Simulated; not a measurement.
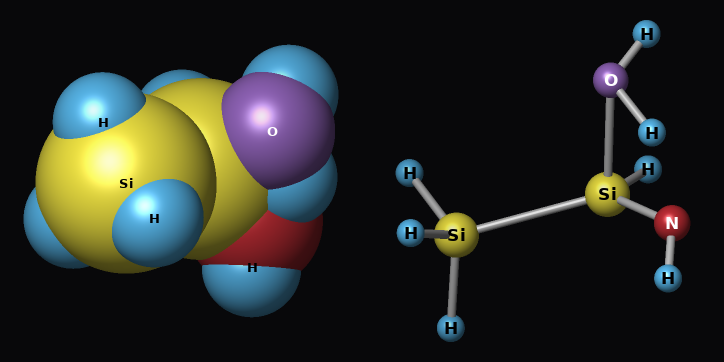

Source: calculation with the program.

Two views of one molecule.

Geometry: start.

What is the molecular formula?

H₇NOSi₂, 11 atoms: 7 hydrogen, 1 nitrogen, 1 oxygen and 2 silicon.

Count the bonded pairs by element.

4 Si–H, 2 O–H, 1 O–Si, 1 N–H, 1 N–Si, 1 Si–Si. Sticks follow a distance rule.

The PBE0-D4/def2-SVP run behind this (11 atoms in its input) needed 45 s (wall time) on 4 threads of AMD EPYC 7B13. The host was shared, and the program was a development build.
